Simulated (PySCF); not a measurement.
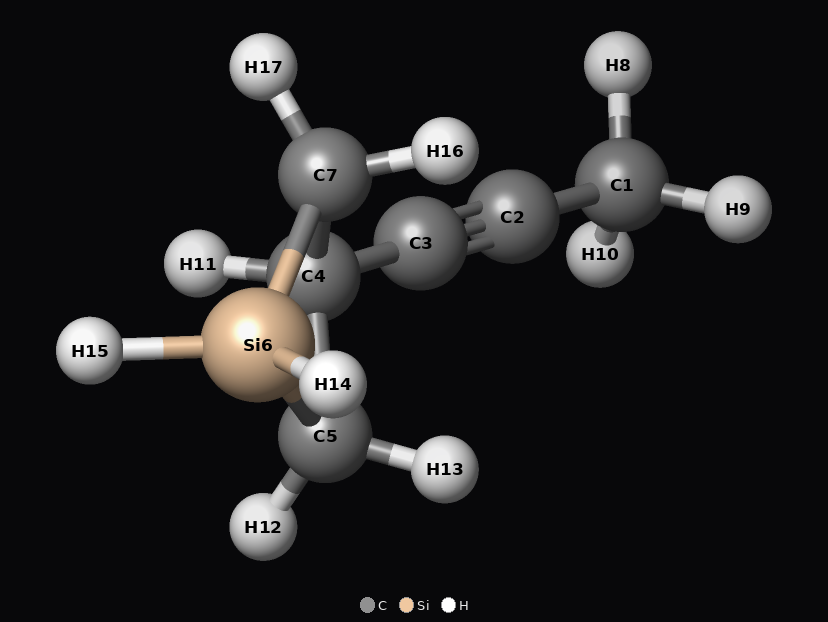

Computed geometry: PBE0-D3(BJ)/def2-SVP optimisation. No frequency run is at hand to confirm it as a minimum. Method: B3LYP/pcJ-1 indirect spin-spin coupling, non-relativistic, gas phase (PySCF 2.14.0). Isotopes: 13C, 1H, 29Si.

Give the spin–spin coupling constants of these pairs, with the number of bonds between them: Si6/H15, Si6/H14, Si6/C7, C4/Si6, Si6/H13, Si6/H17, Si6/H12, C3/Si6, Si6/H11.

```tsv
pair	bonds apart	J (Hz)
Si6, H15	1	−207.2
Si6, H14	1	−214.7
Si6, C7	1	−42.9
C4, Si6	2	13.4
Si6, H13	2	6.5
Si6, H17	2	4.5
Si6, H12	2	4.5
C3, Si6	3	−21.1
Si6, H11	3	−2.3
```

Cost: the B3LYP/pcJ-1 indirect spin-spin coupling run behind this (17 atoms in its input) needed 97 s of wall time on one thread of Arm Neoverse V2, with a peak memory of 1.3 GiB. The host was shared with other jobs, which can slow a run.
